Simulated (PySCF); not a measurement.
# C₅H₄F₆O₂ (SMILES COC(=O)C(C(F)(F)F)C(F)(F)F): what the fields show

The calculation's input:

```
{"job": {"xc": "wB97X-D", "basis": "pcSseg-1", "solvent": "acetone", "kind": "nmr", "pop": true}, "charge": 0, "multiplicity": 1}
C      2.866516     0.122025    -0.203014
O      1.588874    -0.113849     0.391043
C      0.544096     0.012157    -0.404481
O      0.562013     0.285891    -1.564702
C     -0.754288    -0.235175     0.407449
C     -1.410924     1.116051     0.704515
F     -0.555313     1.900570     1.374324
F     -2.493644     0.986642     1.474737
F     -1.774695     1.779200    -0.386060
C     -1.687244    -1.173941    -0.362341
F     -2.723065    -1.556908     0.392052
F     -2.181080    -0.649181    -1.474166
F     -1.030994    -2.291158    -0.701438
H      2.906487     1.130387    -0.616963
H      3.592846     0.003749     0.595883
H      3.046452    -0.599293    -1.001278
H     -0.503035    -0.705139     1.364531
```

Launched as:

```sh
OMP_NUM_THREADS=1 python ens_run.py task.json out
```

Geometry: GFN2-xTB.

These are results of wB97X-D/pcSseg-1, SCF density, in a acetone solvent model, non-relativistic (PySCF 2.14.0), not measurements.

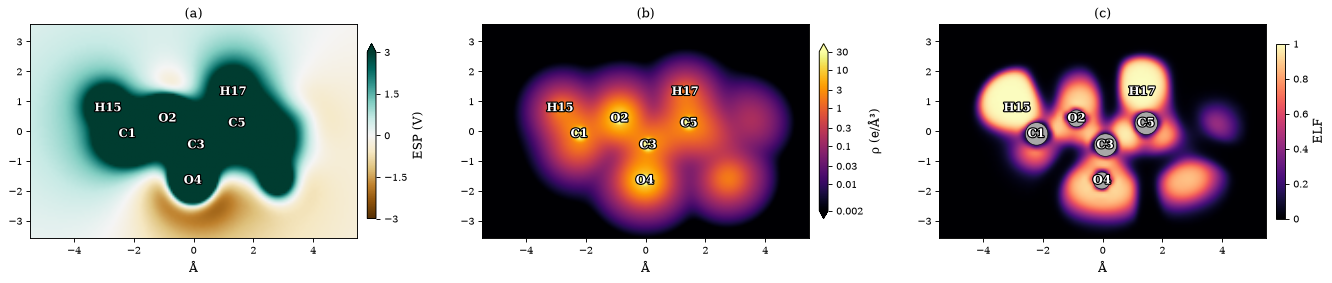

Figure 1. (a) molecular electrostatic potential; (b) total electron density; (c) electron localisation function on the plane of atoms O2, C1 and H15. Grey discs cover the atomic cores in the ELF map.

**What do the fields say about this system?**

- The section cuts through C, O and H sites.
- C–O (1.19 Å): the density is about 3.4 e/Å³ at the midpoint; the ELF peaks at about 0.85 between the atoms (a multiple bond).
- C–C (1.55 Å): the density is about 1.6 e/Å³ at the midpoint; the ELF peaks at about 0.95 between the atoms, as expected for a shared electron pair.
- C–H (1.09 Å): the density is about 2.1 e/Å³ at the midpoint; the ELF climbs to about 1 towards the hydrogen, as it does in any bond to H: an ordinary covalent bond to hydrogen.
- C–O (1.32 Å): the density is about 2.6 e/Å³ at the midpoint; the ELF peaks at about 0.90 between the atoms: a polar covalent bond.
- The ELF also peaks beside O4 and O2, away from the bonds: lone-pair regions.
- In this plane, outside the dense part of the molecule, the potential is most negative (−2.1 V) near O4.

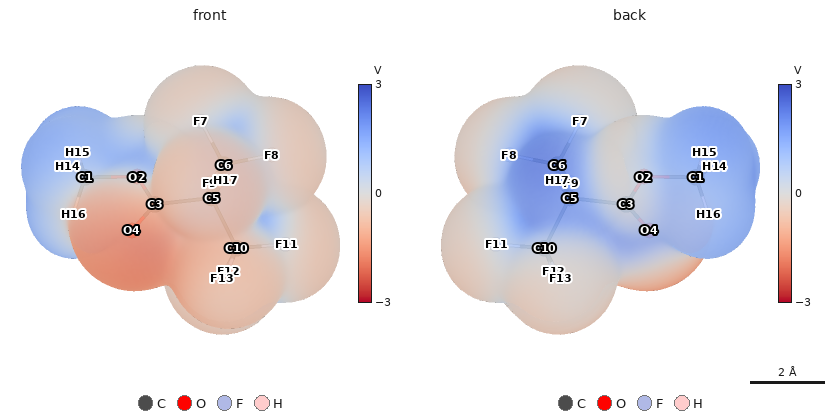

Figure 2. The molecular electrostatic potential painted on the density surface at 0.002 e/bohr³, seen from the front and from behind; red is negative and blue positive.

**Which sites attract a positive test charge, and which a negative one?**

A positive charge is drawn to the negative regions and a negative charge to the positive ones. The most negative region (about −1.8 V) lies over O4, the most positive (about +2.0 V) over H17. O4 is a likely acceptor of a hydrogen bond.

**What dipole moment does the calculation give?**

Its dipole moment is 4.78 D.

Cost: the wB97X-D/pcSseg-1 NMR shielding run behind this (17 atoms in its input) took 2.3 min of wall time on one thread of Arm Neoverse N1, with a peak memory of 1.3 GiB. The host was shared with other jobs.
